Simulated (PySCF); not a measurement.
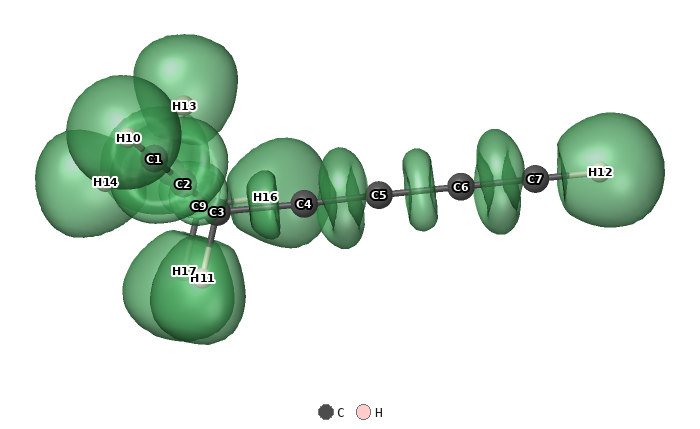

Figure. C9H8 (SMILES C#C[C@H](C#C[C]=[CH+])CC) (charge +1, doublet). Isosurface of the ELF at 0.8 (green), seen from one side. Core shells and regions of very low density are left out.

Geometry: GFN2-xTB.

These are results of UKS B3LYP, pcH-1 on C H, non-relativistic, mean-field spin-orbit, GIAO (PySCF 2.14.0, density-fitted response routines), not measurements.

```xyz
17

C    -0.5605    3.2998    0.2406
C    -0.4800    2.1086    0.4053
C    -0.4113    0.6808    0.5813
C     0.8481    0.1375    0.2001
C     1.9214   -0.3279   -0.1560
C     3.0940   -0.8602   -0.5314
C     4.1534   -1.3500   -0.8734
C    -1.6317   -0.0427   -0.1034
C    -1.6649   -1.5275    0.1670
H    -0.6364    4.3422    0.1118
H    -0.5508    0.4684    1.6571
H     5.0723   -1.7723   -1.1700
H    -1.5347    0.1479   -1.1754
H    -2.5403    0.4407    0.2566
H    -2.5081   -1.9628   -0.3714
H    -0.7569   -2.0215   -0.1715
H    -1.8207   -1.7491    1.2217
```

> Where are the electrons localised?

At this value the surface marks out eight regions between bonded C–C atoms (shared pairs) and eight regions around hydrogen nuclei.

Values along some short contacts:
C–C (1.21 Å): the ELF peaks at about 0.85 between the atoms: a multiple bond. C–H (1.05 Å): the ELF climbs to about 1 towards the hydrogen, as it does in any bond to H (an ordinary covalent bond to hydrogen).

Run time: the PySCF run behind this (17 atoms in its input) took 93 s of wall time on one thread of Arm Neoverse V2, with a peak memory of 1.1 GiB. The host was shared, so the time is rough.
